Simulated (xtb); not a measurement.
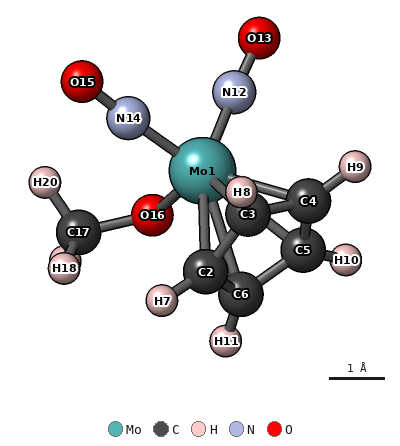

Figure 1. The structure (ball-and-stick view, seen at a tilt; atoms are numbered from 1 in the order of the input). Sticks mark near contacts.

Frequency calculation, with input and output: C6H8MoN2O3 (part 1 of 3)

C6H8MoN2O3 (MoCp(NO)2(OMe)), SMILES C[O][Mo-]1234(<-[N]#[O+])(<-[N]#[O+])<-[cH]5[cH]->1[cH]->2[cH-]->3[cH]->45, computed with GFN2-xTB (xtb 6.7.1).

The geometry was optimised with GFN2-xTB.

What the program printed:
```
* xtb version 6.7.1
   ID    Z sym.   atoms
    1   42 mo     1
    2    6 c      2-6, 17
    3    1 h      7-11, 18-20
    4    7 n      12, 14
    5    8 o      13, 15, 16

           -------------------------------------------------
          |                Calculation Setup                |
           -------------------------------------------------

          program call               : xtb coord -I detailed.inp --gfn2 --hess
          coordinate file            : coord
          omp threads                :                     1

           -------------------------------------------------
          |                 G F N 2 - x T B                 |
           -------------------------------------------------

      * Hamiltonian:
        H0-scaling (s, p, d)           1.850000    2.230000    2.230000
        zeta-weighting                 0.500000
      * Dispersion:
        s8                             2.700000
        a1                             0.520000
        a2                             5.000000
        s9                             5.000000
      * Repulsion:
        kExp                           1.500000    1.000000
        rExp                           1.000000
      * Coulomb:
        alpha                          2.000000
        third order                    shell-resolved
        anisotropic                    true
        a3                             3.000000
        a5                             4.000000
        cn-shift                       1.200000
        cn-exp                         4.000000
        max-rad                        5.000000

          ...................................................
          :                      SETUP                      :
          :.................................................:
          :  # basis functions                  62          :
          :  # atomic orbitals                  61          :
          :  # shells                           33          :
          :  # electrons                        66          :
          :  max. iterations                   250          :
          :  Hamiltonian                  GFN2-xTB          :
          :  restarted?                      false          :
          :  GBSA solvation                  false          :
          :  PC potential                    false          :
          :  electronic temp.          300.0000000     K    :
          :  accuracy                    1.0000000          :
          :  -> integral cutoff          0.2500000E+02      :
          :  -> integral neglect         0.1000000E-07      :
          :  -> SCF convergence          0.1000000E-05 Eh   :
          :  -> wf. convergence          0.1000000E-03 e    :
          :  Broyden damping             0.4000000          :
          :  net charge                          0          :
          :  unpaired electrons                  0          :
          ...................................................

 iter      E             dE          RMSdq      gap      omega  full diag
   1    -36.0792842 -0.360793E+02  0.129E+01    3.72       0.0  T
   2    -34.3718294  0.170745E+01  0.142E+01    0.23       1.0  T
   3    -37.2993154 -0.292749E+01  0.349E+00    1.91       1.0  T
   4    -37.3926319 -0.933165E-01  0.212E+00    1.50       1.0  T
   5    -37.4027087 -0.100768E-01  0.136E+00    1.18       1.0  T
   6    -37.4016102  0.109847E-02  0.126E+00    0.89       1.0  T
   7    -37.4053317 -0.372149E-02  0.425E-01    1.00       1.0  T
   8    -37.4056661 -0.334439E-03  0.254E-01    1.04       1.0  T
   9    -37.4059062 -0.240071E-03  0.111E-01    1.03       1.0  T
  10    -37.4059504 -0.441836E-04  0.726E-02    1.04       1.0  T
  11    -37.4059729 -0.225419E-04  0.443E-02    1.05       1.0  T
  12    -37.4059759 -0.297493E-05  0.186E-02    1.05       1.2  T
  13    -37.4059768 -0.906932E-06  0.117E-02    1.05       1.9  T
  14    -37.4059768  0.397138E-07  0.715E-03    1.05       3.1  T
  15    -37.4059774 -0.586053E-06  0.247E-03    1.05       9.0  T
  16    -37.4059774 -0.505483E-07  0.103E-03    1.05      21.7  T
  17    -37.4059774 -0.378219E-08  0.603E-04    1.05      37.1  T
  18    -37.4059774 -0.321396E-08  0.171E-04    1.05     130.4  T

   *** convergence criteria satisfied after 18 iterations ***

         #    Occupation            Energy/Eh            Energy/eV
      -------------------------------------------------------------
         1        2.0000           -0.7632437             -20.7689
       ...           ...                  ...                  ...
        27        2.0000           -0.4343427             -11.8191
        28        2.0000           -0.4263005             -11.6002
        29        2.0000           -0.4144781             -11.2785
        30        2.0000           -0.4069034             -11.0724
        31        2.0000           -0.3977578             -10.8235
        32        2.0000           -0.3770037             -10.2588
        33        2.0000           -0.3661021              -9.9621 (HOMO)
        34                         -0.3274190              -8.9095 (LUMO)
        35                         -0.2679582              -7.2915
        36                         -0.2458836              -6.6908
        37                         -0.2316278              -6.3029
        38                         -0.1877762              -5.1097
       ...                                ...                  ...
        61                          1.1898035              32.3762
      -------------------------------------------------------------
                  HL-Gap            0.0386831 Eh            1.0526 eV
             Fermi-level           -0.3467606 Eh           -9.4358 eV

 SCC (total)                   0 d,  0 h,  0 min,  0.037 sec
 SCC setup                      ...        0 min,  0.000 sec (  0.466%)
 Dispersion                     ...        0 min,  0.000 sec (  0.528%)
 classical contributions        ...        0 min,  0.000 sec (  0.110%)
 integral evaluation            ...        0 min,  0.004 sec ( 10.309%)
 iterations                     ...        0 min,  0.021 sec ( 56.869%)
 molecular gradient             ...        0 min,  0.012 sec ( 31.019%)
 printout                       ...        0 min,  0.000 sec (  0.646%)

         :::::::::::::::::::::::::::::::::::::::::::::::::::::
         ::                     SUMMARY                     ::
         :::::::::::::::::::::::::::::::::::::::::::::::::::::
         :: total energy             -37.015198839626 Eh    ::
         :: gradient norm              0.000090542968 Eh/a0 ::
         :: HOMO-LUMO gap              1.052619369006 eV    ::
         ::.................................................::
         :: SCC energy               -37.405802810262 Eh    ::
         :: -> isotropic ES            0.064144886041 Eh    ::
         :: -> anisotropic ES          0.007644040405 Eh    ::
         :: -> anisotropic XC          0.013014935281 Eh    ::
         :: -> dispersion             -0.020055323328 Eh    ::
         :: repulsion energy           0.390603970636 Eh    ::
         :: add. restraining           0.000000000000 Eh    ::
         :: total charge               0.000000000000 e     ::
         :::::::::::::::::::::::::::::::::::::::::::::::::::::

           -------------------------------------------------
          |                Numerical Hessian                |
           -------------------------------------------------
step length          :   0.00500
SCC accuracy         :  10.00000
Hessian scale factor :   1.00000
frozen atoms in %    :   0.00000    0
RMS gradient         :   0.00008
estimated CPU  time      0.05 min

writing file <hessian>.

 projected vibrational frequencies (cm⁻¹)
eigval :       -0.00    -0.00    -0.00    -0.00     0.00     0.00
eigval :        2.23    22.41    80.05    80.93   100.23   112.45
eigval :      127.66   186.83   238.20   256.88   282.29   300.90
eigval :      368.64   381.48   407.98   454.67   472.73   550.53
eigval :      555.18   631.31   638.59   751.81   755.40   767.90
eigval :      785.08   796.56   814.26   824.14  1017.17  1020.93
eigval :     1047.57  1050.95  1089.10  1130.18  1142.33  1153.91
eigval :     1196.32  1356.37  1359.44  1404.52  1408.57  1409.90
eigval :     1464.66  1473.71  1779.11  1845.14  2759.89  2806.95
eigval :     2886.53  3021.30  3026.58  3038.80  3040.46  3044.85
           -------------------------------------------------
          |                Property Printout                |
           -------------------------------------------------

    * Orbital Energies and Occupations

         #    Occupation            Energy/Eh            Energy/eV
      -------------------------------------------------------------
         1        2.0000           -0.7632431             -20.7689
       ...           ...                  ...                  ...
        21        2.0000           -0.5118428             -13.9280
        22        2.0000           -0.5086650             -13.8415
        23        2.0000           -0.4976636             -13.5421
        24        2.0000           -0.4955786             -13.4854
        25        2.0000           -0.4905945             -13.3498
        26        2.0000           -0.4896975             -13.3253
        27        2.0000           -0.4343425             -11.8191
        28        2.0000           -0.4263000             -11.6002
        29        2.0000           -0.4144776             -11.2785
        30        2.0000           -0.4069032             -11.0724
        31        2.0000           -0.3977575             -10.8235
        32        2.0000           -0.3770030             -10.2588
        33        2.0000           -0.3661020              -9.9621 (HOMO)
        34                         -0.3274188              -8.9095 (LUMO)
        35                         -0.2679578              -7.2915
        36                         -0.2458833              -6.6908
        37                         -0.2316275              -6.3029
        38                         -0.1877760              -5.1096
        39                         -0.1846548              -5.0247
        40                         -0.1502223              -4.0878
        41                         -0.0697021              -1.8967
        42                          0.0792674               2.1570
        43                          0.0855856               2.3289
        44                          0.0881742               2.3993
       ...                                ...                  ...
        61                          1.1898041              32.3762
      -------------------------------------------------------------
                  HL-Gap            0.0386832 Eh            1.0526 eV
             Fermi-level           -0.3467604 Eh           -9.4358 eV

     #   Z          covCN         q      C6AA      α(0)
     1  42 mo       6.750     0.382   371.585    39.647
     2   6 c        3.824    -0.052    21.484     6.596
     3   6 c        3.840    -0.047    21.386     6.579
     4   6 c        3.840    -0.045    21.347     6.573
     5   6 c        3.830    -0.049    21.436     6.588
     6   6 c        3.809    -0.024    20.993     6.522
     7   1 h        0.925     0.066     2.131     2.283
     8   1 h        0.925     0.074     2.042     2.235
     9   1 h        0.925     0.074     2.045     2.236
    10   1 h        0.925     0.071     2.076     2.253
    11   1 h        0.925     0.073     2.049     2.238
    12   7 n        1.781     0.045    21.094     6.802
    13   8 o        0.947    -0.173    17.604     5.627
    14   7 n        1.781     0.034    21.298     6.835
    15   8 o        0.947    -0.185    17.788     5.657
    16   8 o        1.641    -0.428    21.416     6.247
    17   6 c        3.709     0.068    19.572     6.323
    18   1 h        0.922     0.026     2.642     2.542
    19   1 h        0.924     0.047     2.364     2.404
    20   1 h        0.923     0.043     2.413     2.429

 Mol. C6AA /au·bohr⁶  :       6459.686164
 Mol. C8AA /au·bohr⁸  :     243742.826129
 Mol. α(0) /au        :        128.614789

Wiberg/Mayer (AO) data.
largest (>0.10) Wiberg bond orders for each atom

 ---------------------------------------------------------------------------
     #   Z sym  total        # sym  WBO       # sym  WBO       # sym  WBO
 ---------------------------------------------------------------------------
     1  42 mo   7.129 --    14 n    1.654    12 n    1.604    16 o    0.919
                            15 o    0.500    13 o    0.476     3 c    0.368
                             4 c    0.353     5 c    0.315     2 c    0.313
                             6 c    0.298
     2   6 c    3.984 --     6 c    1.318     3 c    1.242     7 h    0.930
                             1 mo   0.313
     3   6 c    3.985 --     4 c    1.285     2 c    1.242     8 h    0.926
                             1 mo   0.368
     4   6 c    3.985 --     3 c    1.285     5 c    1.258     9 h    0.928
                             1 mo   0.353
     5   6 c    3.985 --     6 c    1.305     4 c    1.258    10 h    0.929
                             1 mo   0.315
     6   6 c    3.987 --     2 c    1.318     5 c    1.305    11 h    0.929
                             1 mo   0.298
     7   1 h    0.995 --     2 c    0.930
     8   1 h    0.994 --     3 c    0.926
     9   1 h    0.994 --     4 c    0.928
    10   1 h    0.994 --     5 c    0.929
    11   1 h    0.994 --     6 c    0.929
    12   7 n    3.556 --    13 o    1.633     1 mo   1.604
    13   8 o    2.334 --    12 n    1.633     1 mo   0.476
    14   7 n    3.557 --     1 mo   1.654    15 o    1.613
    15   8 o    2.328 --    14 n    1.613     1 mo   0.500
    16   8 o    2.171 --    17 c    1.019     1 mo   0.919
    17   6 c    3.968 --    16 o    1.019    19 h    0.967    20 h    0.946
                            18 h    0.943
    18   1 h    0.998 --    17 c    0.943
    19   1 h    0.996 --    17 c    0.967
    20   1 h    0.997 --    17 c    0.946
 ---------------------------------------------------------------------------

Topologies differ in total number of bonds
Writing topology from bond orders to xtbtopo.mol

molecular dipole:
                 x           y           z       tot (Debye)
 q only:       -0.382      -0.027       1.772
   full:       -0.575      -0.211       2.341       6.150
molecular quadrupole (traceless):
                xx          xy          yy          xz          yz          zz
 q only:        3.051       2.256      -0.985       6.271       3.706      -2.066
  q+dip:        4.449       2.203       1.297       7.158       5.036      -5.746
   full:        4.295       2.116       0.285       7.479       4.862      -4.581

           -------------------------------------------------
          |               Frequency Printout                |
           -------------------------------------------------
 projected vibrational frequencies (cm⁻¹)
eigval :       -0.00    -0.00    -0.00    -0.00     0.00     0.00
eigval :        2.23    22.41    80.05    80.93   100.23   112.45
eigval :      127.66   186.83   238.20   256.88   282.29   300.90
eigval :      368.64   381.48   407.98   454.67   472.73   550.53
eigval :      555.18   631.31   638.59   751.81   755.40   767.90
eigval :      785.08   796.56   814.26   824.14  1017.17  1020.93
eigval :     1047.57  1050.95  1089.10  1130.18  1142.33  1153.91
eigval :     1196.32  1356.37  1359.44  1404.52  1408.57  1409.90
eigval :     1464.66  1473.71  1779.11  1845.14  2759.89  2806.95
eigval :     2886.53  3021.30  3026.58  3038.80  3040.46  3044.85
 reduced masses (amu)
   1: 18.98   2: 17.57   3: 17.46   4: 40.00   5: 42.73   6: 35.45   7: 11.50   8: 10.87
   9: 18.29  10: 18.58  11: 26.64  12: 31.04  13:  5.17  14: 20.65  15: 12.59  16: 14.81
  17: 16.37  18: 32.53  19: 22.21  20: 20.46  21: 16.73  22: 20.35  23: 15.80  24: 10.88
  25: 10.96  26: 35.85  27: 37.40  28:  3.02  29:  3.32  30:  3.46  31:  8.23  32:  9.87
  33:  4.94  34:  3.14  35:  3.63  36:  3.58  37:  2.06  38:  2.03  39: 12.84  40:  3.83
  41:  4.57  42: 11.01  43:  3.55  44: 10.95  45: 11.24  46:  9.58  47:  2.55  48:  9.46
  49:  1.55  50:  1.57  51: 15.00  52: 15.11  53:  1.76  54:  1.63  55:  1.64  56:  1.79
Molecule has no symmetry elements
It seems to be the C1 point group
  57:  1.79  58:  1.90  59:  1.90  60:  1.93
 IR intensities (km·mol⁻¹)
   1:  0.85   2: 10.75   3:  0.98   4:  3.29   5:  1.93   6:  0.30   7: 29.13   8:  3.34
   9:  0.49  10:  0.60  11:  8.53  12: 16.09  13: 19.86  14: 10.23  15:  8.39  16:  0.06
  17:  2.00  18: 13.92  19: 56.01  20: 27.75  21:  5.64  22:  0.76  23: 29.29  24: 17.23
  25:  1.76  26:  4.81  27: 29.81  28: 22.77  29: 21.50  30:  8.63  31: 21.98  32: 21.41
  33:  3.12  34:  1.50  35: 16.80  36: 10.41  37: 32.61  38:  0.93  39:109.27  40: 25.79
  41: 34.61  42: 21.97  43: 12.50  44: 33.18  45: 12.63  46:  9.39  47: 46.37  48:  7.88
  49:  8.07  50:  4.18  51:******  52:******  53:138.47  54: 71.88  55: 66.92  56:  8.83
  57:  6.71  58: 12.03  59:  6.26  60: 20.40
 Raman intensities (Ä⁴*amu⁻¹)
   1:  0.00   2:  0.00   3:  0.00   4:  0.00   5:  0.00   6:  0.00   7:  0.00   8:  0.00
   9:  0.00  10:  0.00  11:  0.00  12:  0.00  13:  0.00  14:  0.00  15:  0.00  16:  0.00
  17:  0.00  18:  0.00  19:  0.00  20:  0.00  21:  0.00  22:  0.00  23:  0.00  24:  0.00
  25:  0.00  26:  0.00  27:  0.00  28:  0.00  29:  0.00  30:  0.00  31:  0.00  32:  0.00
  33:  0.00  34:  0.00  35:  0.00  36:  0.00  37:  0.00  38:  0.00  39:  0.00  40:  0.00
  41:  0.00  42:  0.00  43:  0.00  44:  0.00  45:  0.00  46:  0.00  47:  0.00  48:  0.00
  49:  0.00  50:  0.00  51:  0.00  52:  0.00  53:  0.00  54:  0.00  55:  0.00  56:  0.00
  57:  0.00  58:  0.00  59:  0.00  60:  0.00
 output can be read by thermo (or use thermo option).
 writing <g98.out> molden fake output.
 recommended (thermochemical) frequency scaling factor: 1.0
           -------------------------------------------------
          |             Thermodynamic Functions             |
           -------------------------------------------------

c1  symmetry found (for desy threshold:  0.10E+00) used in thermo

          ...................................................
          :                      SETUP                      :
          :.................................................:
          :  # frequencies                          54      :
          :  # imaginary freq.                       0      :
          :  linear?                             false      :
          :  only rotor calc.                    false      :
          :  symmetry                               c1      :
          :  rotational number                       1      :
          :  scaling factor                  1.0000000      :
          :  rotor cutoff                   50.0000000 cm⁻¹ :
          :  imag. cutoff                  -20.0000000 cm⁻¹ :
          :.................................................:
```

The xtb run behind this (20 atoms in its input) took 3.3 s on one thread of Intel Xeon at 2.5 GHz (Skylake/Cascade Lake). Command: `xtb coord -I detailed.inp --gfn2 --hess > coord.out`. The host was shared, so the time is rough.
